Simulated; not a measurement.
# Narrow GaN nanotubes: metal or semiconductor?

Which of these narrow tubes have a gap, and how does it change with the diameter?

Set-up. Plane waves with PAW datasets, Fermi-Dirac smearing of 0.05 eV, PBE, about 7 Å of vacuum, atoms and period relaxed. Diameters are those of the rolled flat sheet, a√(n² + nm + m²)/π with a = 3.21 Å.

What came out:

| (n,m) | diameter (Å) | (n − m) mod 3 | gap (eV) |
| --- | --- | --- | --- |
| (4,0) | 4.09 | 1 | 1.66 |
| (5,0) | 5.11 | 2 | 1.70 |
| (6,0) | 6.13 | 0 | 1.81 |
| (7,0) | 7.15 | 1 | 1.93 |
| (8,0) | 8.17 | 2 | 1.92 |
| (9,0) | 9.20 | 0 | 1.95 |

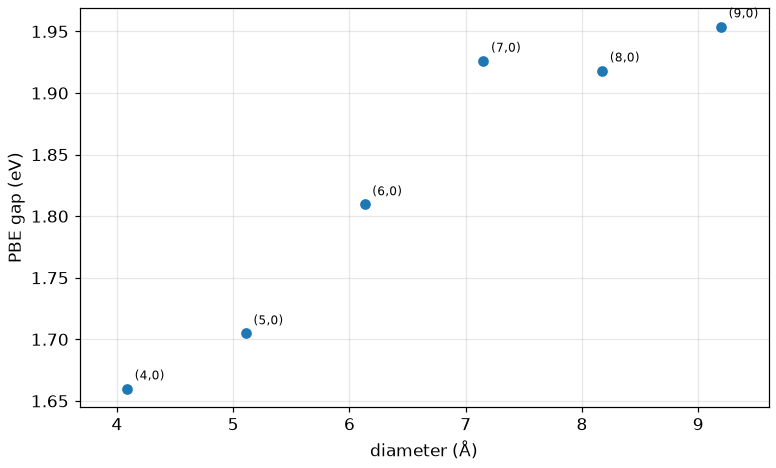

Gap against diameter.

**Reading.** The gap runs from 1.66 to 1.95 eV, largest for (9,0). 0 of 6 have no gap; it is 1.66 eV in the narrowest tube and 1.95 eV in the widest.

**Limits.** Kohn-Sham gaps of isolated tubes; no spin, no spin-orbit coupling, no excitons. Runs on some systems are kept out of this data set and are not in the table, so it may lack members of the series.

Wall times in the study that this comes from, which may hold more runs than are used here (PBE, GaN, k-mesh 1×1×15, cutoff 420 eV), on shared hosts:

| run | atoms | hardware | wall time |
| --- | --- | --- | --- |
| cell relaxation | 16 | 4 threads of Intel Xeon Platinum 8375C at 2.90GHz (Ice Lake) | 61 s |
| SCF, bands and DOS | 16 | 4 threads of Intel Xeon Platinum 8375C at 2.90GHz (Ice Lake) | 52 s |
| cell relaxation | 20 | 4 threads of Arm Neoverse N1 | 3.4 min |
| SCF, bands and DOS | 20 | 4 threads of Arm Neoverse N1 | 5.4 min |
| cell relaxation | 24 | 4 threads of Arm Neoverse V1 | 2.6 min |
| SCF, bands and DOS | 24 | 4 threads of Arm Neoverse V1 | 5.6 min |
| cell relaxation | 28 | 4 threads of Arm Neoverse N1 | 6.5 min |
| SCF, bands and DOS | 28 | 4 threads of Arm Neoverse N1 | 14 min |
| cell relaxation | 32 | 4 threads of Arm Neoverse V1 | 4.4 min |
| SCF, bands and DOS | 32 | 4 threads of Arm Neoverse V1 | 9.4 min |
| cell relaxation | 36 | 4 threads of Arm Neoverse V1 | 6.8 min |
| SCF, bands and DOS | 36 | 4 threads of Arm Neoverse V1 | 17 min |
